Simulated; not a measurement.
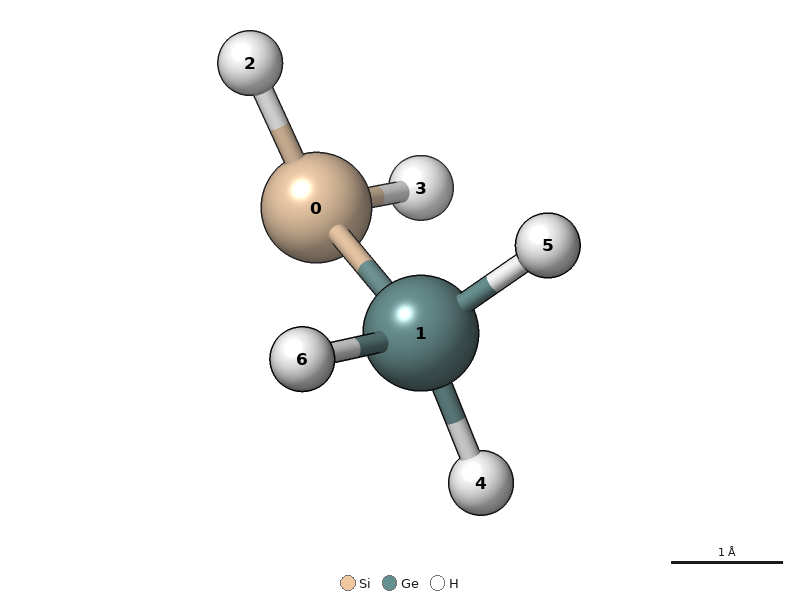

The structure as it stands in the input. Atoms are numbered from 0, in the order of the input.

Input:

```yaml
crystal:
  periodic: [false, false, false]
  atoms:
    - {symbol: Si, position_ang: [-0.094668, -1.423641, -0.163423]}
    - {symbol: Ge, position_ang: [0.288734, 0.914732, -0.097681]}
    - {symbol: H, position_ang: [0.173227, -2.103391, 1.133895]}
    - {symbol: H, position_ang: [-1.456366, -1.784714, -0.645368]}
    - {symbol: H, position_ang: [0.037085, 1.517085, -1.489004]}
    - {symbol: H, position_ang: [-0.633841, 1.622932, 0.913192]}
    - {symbol: H, position_ang: [1.746931, 1.189097, 0.302690]}
basis:
  gaussian: {orbitals: def2-SVP}
magnetization: {spin_polarized: true, initial_magnetization: 1}
hamiltonian: {xc: {name: r2SCAN}, dispersion: d4}
md: {timestep: 2 fs, n_steps: 30, ensemble: nve, temperature: 1000, initial_velocities: maxwell_boltzmann, seed: 705}
```

It was started with:

```sh
dft run in.yaml --threads 2 --pin off --events-out ev --progress --plain --max-ram 22528MiB --backend cpu
```

Result (its end):

```
mean field -64464.96161983 eV, -2369.0436436085 hartree, gradient 1.1e-5 eV, S^2 0.759315; 1 other end points of the search recorded, 0 dependent functions left out
the calculation of the forces begins
reference -64464.96163084 eV, -2369.0436440130 hartree; 26, 25 occupied and 49, 50 virtual orbitals, 837 factors
md step    30: t =    60.00 fs  T =   509.5 K  F+E_penalty+E_count = -64464.98919972 eV  E_kin = 0.329293 eV  conserved = -64464.65990648 eV  (31 SCF iters, 5 dispersion substeps)
Total energy: -64464.98921072 eV, -2369.0446575550 hartree
Atom 0 at    -0.114007    -1.362743    -0.137297 Å, force    -1.011948    -0.209350    -0.395111 eV/Å
Atom 1 at     0.277454     0.899505    -0.100707 Å, force     0.959399    -0.102444    -0.173547 eV/Å
Atom 2 at     1.017155    -2.111292     0.369325 Å, force     0.507967    -0.496024     0.364143 eV/Å
Atom 3 at    -1.398223    -2.108085    -0.286187 Å, force     0.072796     0.055443     0.069323 eV/Å
Atom 4 at     0.634910     1.305158    -1.537292 Å, force     0.150217     0.130220    -0.050942 eV/Å
Atom 5 at    -0.612260     1.995201     0.407301 Å, force    -0.508630     0.186842     0.405746 eV/Å
Atom 6 at     1.577085     0.760434     0.752379 Å, force    -0.169802     0.435313    -0.219611 eV/Å
Dipole moment:    -0.062939     0.049682     0.027713 e Å
```

The calculation finished and met its thresholds.

Time and hardware: the run behind this (7 atoms in its input) took 75 s of wall time on 2 threads of AMD EPYC 7R13. The host was shared, so the time is rough. The program was a development build.
